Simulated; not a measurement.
CH3HfNO4: molecular dynamics (part 2 of 2)

The same run, continued: CH3HfNO4; RKS revPBE/def2-SVP. The geometry comes from this level: PBE0-D4/def2-TZVP.

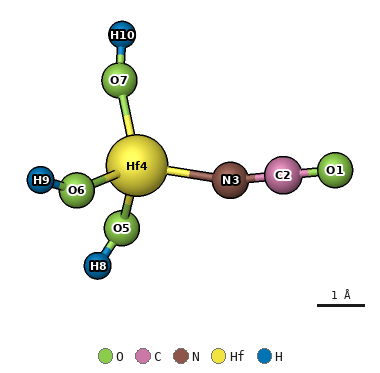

*The geometry at step 28 of the log (ball-and-stick view, seen at a tilt; atoms are numbered from 1 in the order of the input).*

```
Total energy: -12067.22626551 eV, -443.4623857978 hartree
Atom 0 at     2.422172    -2.559604     1.930156 Å, force     1.289453    -0.888856     0.775762 eV/Å
Atom 1 at     1.604119    -1.990359     1.310058 Å, force    -1.140154     0.681217    -0.465903 eV/Å
Atom 2 at     0.705702    -1.436415     0.699210 Å, force    -0.628586     1.780714    -0.601964 eV/Å
Atom 3 at    -0.260099     0.357511    -0.213384 Å, force     0.939503    -2.204520     0.993175 eV/Å
Atom 4 at    -1.571401    -0.647480    -1.185229 Å, force    -0.893770    -0.205629    -0.699167 eV/Å
Atom 5 at    -1.405091     1.518919     0.816239 Å, force     0.859557    -1.855188    -0.164474 eV/Å
Atom 6 at     0.936280     1.248192    -1.420116 Å, force    -0.820771    -0.182578     0.282623 eV/Å
Atom 7 at    -2.529541    -0.609197    -1.003716 Å, force     0.117454    -0.100343    -0.143683 eV/Å
Atom 8 at    -1.728618     2.358793     1.023653 Å, force    -0.964114     2.381636     0.703877 eV/Å
Atom 9 at     1.744480     1.594374    -1.751157 Å, force     1.241430     0.593546    -0.680246 eV/Å
Dipole moment:    -0.388380     1.055661    -0.196197 e Å
```

Trajectory as extended XYZ (Å, eV, eV/Å), 10 of the 51 frames kept, from step=0 to step=50:
```
10
Properties=species:S:1:pos:R:3:forces:R:3 step=0 time_fs=0.0 energy=-12067.70444 temperature=700.0
O     2.2211   -2.6098    1.9585    1.1672  -1.3719   1.0287
C     1.5636   -1.8369    1.3791    0.1325  -0.1557   0.1167
N     0.8897   -1.0448    0.7853   -1.0381   1.2204  -0.9146
Hf   -0.2707    0.3182   -0.2386    0.1346  -0.1590   0.1188
O    -1.5748   -0.6395   -1.2718    0.1813  -0.0802  -0.0914
O    -1.1400    1.4629    1.0339   -0.0846  -0.1911   0.0631
O     0.8663    1.3483   -1.3924    0.0889   0.0540   0.1923
H    -2.4159   -0.9566   -1.5831   -0.6777  -0.2685  -0.2833
H    -1.3874    2.2464    1.5134   -0.2298   0.6293   0.4035
H     1.2482    1.7118   -2.1843    0.3256   0.3226  -0.6338
10
Properties=species:S:1:pos:R:3:forces:R:3 step=6 time_fs=6.0 energy=-12067.53547 temperature=541.7
O     2.2337   -2.5689    1.9341    0.2877  -0.6768   0.4761
C     1.5102   -1.8441    1.3491    1.0215  -0.4903   0.4747
N     0.8434   -1.0594    0.7298   -0.3070   0.1019  -0.0295
Hf   -0.2567    0.3212   -0.2270   -2.0016  -0.9588  -0.7310
O    -1.5950   -0.6625   -1.2756   -0.3291  -0.0843  -0.0321
O    -1.1839    1.4636    0.9835    0.0989  -1.0355  -0.1189
O     0.8424    1.3141   -1.3784    0.5625   0.5103  -0.2236
H    -2.5078   -0.9468   -1.4805    0.5451   0.2045   0.1230
H    -1.4004    2.2577    1.4141   -0.5765   1.8565   1.0550
H     1.3400    1.6902   -2.0836    0.6985   0.5725  -0.9938
10
Properties=species:S:1:pos:R:3:forces:R:3 step=11 time_fs=11.0 energy=-12067.33461 temperature=354.5
O     2.2500   -2.5467    1.9223   -0.1784  -0.3748   0.1952
C     1.4870   -1.8608    1.3340   -0.0787   1.1802  -0.8088
N     0.7982   -1.0683    0.6822    1.9419  -2.7054   2.1654
Hf   -0.2477    0.3225   -0.2184   -3.3399  -0.4491  -1.5418
O    -1.6117   -0.6817   -1.2785    0.6198   0.3350   0.3196
O    -1.2259    1.4713    0.9531   -0.8652   2.7234   1.9065
O     0.8396    1.3001   -1.3828    2.4265   1.8002  -2.3290
H    -2.5442   -0.9165   -1.3837    0.0114   0.0667   0.0305
H    -1.4489    2.3639    1.3873    0.4508  -1.9623  -0.9325
H     1.4606    1.7106   -2.0465   -0.9883  -0.6138   0.9949
10
Properties=species:S:1:pos:R:3:forces:R:3 step=17 time_fs=17.0 energy=-12067.45269 temperature=459.6
O     2.2634   -2.5253    1.9098   -0.8253   0.1551  -0.2937
C     1.4704   -1.8640    1.3065    2.5831  -1.5542   1.5348
N     0.7777   -1.1285    0.6646   -0.3674  -0.1242   0.1108
Hf   -0.2427    0.3233   -0.2108   -3.0853   0.3549  -1.8177
O    -1.6204   -0.6980   -1.2752    1.5524   0.6731   0.4952
O    -1.2840    1.5020    0.9374    0.3069  -0.3554   0.1505
O     0.8662    1.3065   -1.4152    0.3448   0.2322  -0.1237
H    -2.5637   -0.8576   -1.2615   -0.6403  -0.0383   0.0427
H    -1.4918    2.3625    1.3015   -0.1548   0.4533   0.2246
H     1.5447    1.7084   -1.9557    0.2859   0.2035  -0.3235
10
Properties=species:S:1:pos:R:3:forces:R:3 step=22 time_fs=22.0 energy=-12067.45707 temperature=466.4
O     2.2661   -2.5088    1.8984    2.1967  -2.1940   1.9308
C     1.4990   -1.8871    1.3052   -0.7868   1.1214  -0.9312
N     0.7606   -1.1887    0.6583   -0.5504   0.3021  -0.0722
Hf   -0.2431    0.3245   -0.2071   -2.0248   0.7922  -1.6525
O    -1.6126   -0.7027   -1.2648   -0.0902   0.4861   0.5307
O    -1.3295    1.5274    0.9294    0.6168  -0.6334  -0.1760
O     0.8990    1.3188   -1.4479   -0.3388  -0.3299   0.5478
H    -2.5911   -0.7896   -1.1468    0.8638   0.1305  -0.0899
H    -1.5485    2.4039    1.2610   -0.0658   0.2201   0.1034
H     1.6273    1.7247   -1.9229    0.1796   0.1048  -0.1910
10
Properties=species:S:1:pos:R:3:forces:R:3 step=28 time_fs=28.0 energy=-12067.37388 temperature=399.9
O     2.3045   -2.5252    1.9163    0.2247  -0.2936   0.1652
C     1.5239   -1.8960    1.2887    0.8021  -0.6042   0.6881
N     0.7274   -1.2536    0.6486   -0.4870   0.6245  -0.1723
Hf   -0.2471    0.3273   -0.2055   -0.8317   1.4043  -1.4318
O    -1.5939   -0.6978   -1.2434    0.4157   0.4464   0.2212
O    -1.3724    1.5474    0.9174    0.1914   1.3229   0.3275
O     0.9342    1.3285   -1.4786    0.5632   0.0071   0.2734
H    -2.5387   -0.6852   -1.0178   -0.1361  -0.0369  -0.0697
H    -1.6289    2.4873    1.2243    0.6244  -2.1283  -0.7024
H     1.7382    1.7492   -1.9035   -1.3668  -0.7421   0.7007
10
Properties=species:S:1:pos:R:3:forces:R:3 step=33 time_fs=33.0 energy=-12067.29858 temperature=329.6
O     2.3457   -2.5484    1.9382   -1.3986   1.2152  -1.3500
C     1.5524   -1.9078    1.2816    0.6627  -0.9260   0.9957
N     0.6935   -1.2990    0.6398    1.1068  -0.2672   0.8966
Hf   -0.2518    0.3317   -0.2064    0.1013   1.6901  -0.9988
O    -1.5729   -0.6861   -1.2210   -0.1606   0.2042  -0.0967
O    -1.3977    1.5600    0.9038    1.5431  -3.0998  -1.1553
O     0.9570    1.3284   -1.4912   -2.2094  -1.4605   1.7564
H    -2.5006   -0.6092   -0.9360   -0.1717  -0.1152  -0.1531
H    -1.6505    2.4172    1.1515   -0.6341   2.2009   0.6697
H     1.7366    1.7156   -1.8482    1.1604   0.5584  -0.5644
10
Properties=species:S:1:pos:R:3:forces:R:3 step=39 time_fs=39.0 energy=-12067.30182 temperature=330.2
O     2.3735   -2.5571    1.9427   -0.0035   0.2004  -0.3289
C     1.5936   -1.9390    1.2915   -2.0869   0.8608  -0.8404
N     0.6794   -1.3599    0.6503    2.0640  -0.3510   1.3541
Hf   -0.2571    0.3399   -0.2090    1.3135   0.9604  -0.0813
O    -1.5529   -0.6686   -1.1966   -1.6109  -0.1124  -0.3646
O    -1.4098    1.5512    0.8761    0.6558  -0.6395  -0.3171
O     0.9616    1.3100   -1.4816   -1.1668  -0.8190   1.1124
H    -2.4886   -0.5528   -0.8892    0.5610  -0.2542  -0.4341
H    -1.6982    2.4448    1.1057    0.0096   0.0392   0.0510
H     1.7776    1.6913   -1.8128    0.2643   0.1154  -0.1510
10
Properties=species:S:1:pos:R:3:forces:R:3 step=44 time_fs=44.0 energy=-12067.25787 temperature=299.7
O     2.3934   -2.5584    1.9383    0.0864   0.1523  -0.2717
C     1.5941   -1.9542    1.2897    0.7223  -0.9637   1.1510
N     0.7009   -1.4147    0.6812   -1.1583   2.1280  -1.0179
Hf   -0.2597    0.3483   -0.2115    1.7006  -0.3561   0.5895
O    -1.5531   -0.6561   -1.1841   -0.3584  -0.3986  -0.9850
O    -1.4092    1.5342    0.8480   -0.2383   1.4213   0.3966
O     0.9509    1.2833   -1.4573    0.7451   0.2214   0.0736
H    -2.4706   -0.5566   -0.9200   -0.8588  -0.1090   0.0003
H    -1.7325    2.4595    1.0720    0.5657  -1.5721  -0.3302
H     1.8079    1.6644   -1.7894   -1.2063  -0.5235   0.3937
10
Properties=species:S:1:pos:R:3:forces:R:3 step=50 time_fs=50.0 energy=-12067.22617 temperature=277.3
O     2.4222   -2.5596    1.9302    1.2895  -0.8889   0.7758
C     1.6041   -1.9904    1.3101   -1.1402   0.6812  -0.4659
N     0.7057   -1.4364    0.6992   -0.6286   1.7807  -0.6020
Hf   -0.2601    0.3575   -0.2134    0.9395  -2.2045   0.9932
O    -1.5714   -0.6475   -1.1852   -0.8938  -0.2056  -0.6992
O    -1.4051    1.5189    0.8162    0.8596  -1.8552  -0.1645
O     0.9363    1.2482   -1.4201   -0.8208  -0.1826   0.2826
H    -2.5295   -0.6092   -1.0037    0.1175  -0.1003  -0.1437
H    -1.7286    2.3588    1.0237   -0.9641   2.3816   0.7039
H     1.7445    1.5944   -1.7512    1.2414   0.5935  -0.6802
```

This output came from the following input.

Input:
```yaml
crystal:
  periodic: [false, false, false]
  atoms:
    - {symbol: O, position_ang: [2.221131, -2.609849, 1.958519]}
    - {symbol: C, position_ang: [1.563569, -1.836929, 1.379105]}
    - {symbol: N, position_ang: [0.889677, -1.044802, 0.785300]}
    - {symbol: Hf, position_ang: [-0.270736, 0.318218, -0.238609]}
    - {symbol: O, position_ang: [-1.574820, -0.639492, -1.271791]}
    - {symbol: O, position_ang: [-1.140042, 1.462948, 1.033881]}
    - {symbol: O, position_ang: [0.866339, 1.348303, -1.392417]}
    - {symbol: H, position_ang: [-2.415929, -0.956572, -1.583120]}
    - {symbol: H, position_ang: [-1.387371, 2.246417, 1.513399]}
    - {symbol: H, position_ang: [1.248182, 1.711758, -2.184266]}
basis:
  gaussian: {orbitals: def2-SVP}
hamiltonian: {xc: {name: revPBE}}
md: {timestep: 1 fs, n_steps: 50, ensemble: nvt_nose_hoover, temperature: 700, initial_velocities: maxwell_boltzmann, seed: 725}
```

Launched with:
```bash
dft run in.yaml --threads 4 --pin off --events-out ev --progress --plain --max-ram 11315MiB
```

Results in brief:

| quantity | value |
| --- | --- |
| outcome | finished |
| mean temperature over the second half | 336 K |
| trajectory | 50 steps, 50 fs |
| ensemble | nvt_nose_hoover |
| temperature in the input | 700 K |
| time step | 1 fs |
| potential energy (last step) | −12067.2263 eV |
| SCF solution under orbital rotations (last step) | stable |
| largest force (length of the vector) (last step) | 2.664 eV/Å |
| dipole moment (last step) | 5.48 D |
| hardware | 4 threads of Arm Neoverse V1, 23 GiB of memory available, shared host |
| wall time | 91 s (CPU time 5.7 min) |
| peak memory | 0.19 GiB |

So short a trajectory is not equilibrated. The mean temperature stays far from the 700 K of the thermostat over the second half: the run isn't equilibrated.
